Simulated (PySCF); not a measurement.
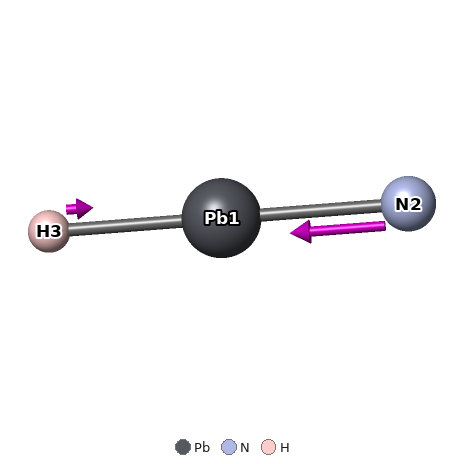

The arrows show one normal mode. Harmonic vibrations computed with RKS-based PBE0, Pb def2-TZVP with ECP60, N def2-TZVP, H def2-TZVP; scalar-relativistic core potentials; density fitting (PySCF 2.14.0) at a stationary point of the same level.

What kind of motion is it?

Answer. Mostly Pb–N stretching.

At what wavenumber does it lie?

Answer. 854 cm⁻¹, symmetry σ+ in C∞v, infrared intensity 3.4 km/mol; it is mode 3 of 4 counted from the lowest.

Time and hardware: the PySCF run behind this (3 atoms in its input) took 8.5 s of wall time on 4 threads (processor not recorded).
